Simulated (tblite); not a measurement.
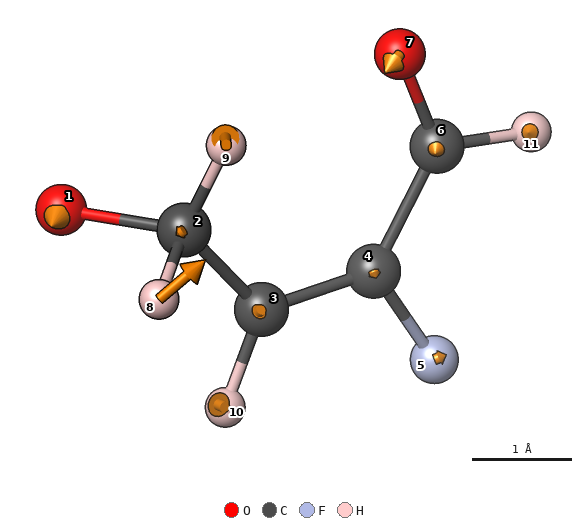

A relaxation of C4H4FO2 (multiplicity 2). The starting structure is drawn; orange arrows show the displacements, at their true length. The two geometries are superimposed by the best rigid fit.

Style: ball-and-stick. Shown at a tilt.

All numbers below come from GFN2-xTB geometry optimisation, gas phase in tblite. 

### Describe the change and its energy.

The largest move after the best rigid fit is that of H8, 0.65 Å. Largest moves by element: H 0.65 Å, O 0.42 Å, C 0.17 Å, F 0.14 Å. Near-neighbour distances that change, for instance: O1–C2 1.394 → 1.286 Å, C2–H9 1.084 → 1.165 Å, C2–C3 1.437 → 1.496 Å, C2–H8 1.160 → 1.121 Å. Among the angles between lasting bonds that change: C3–C2–H9 120.8° → 103.5°, O1–C2–H8 102.1° → 114.6°, O1–C2–C3 108.7° → 119.2°. Among other motions, groups turn about C2–C3 by about 40°. Over 67 geometry steps the energy falls by 12.8 kcal/mol. Cost: 0.27 s on 1 thread of Arm Neoverse V1 (shared host).
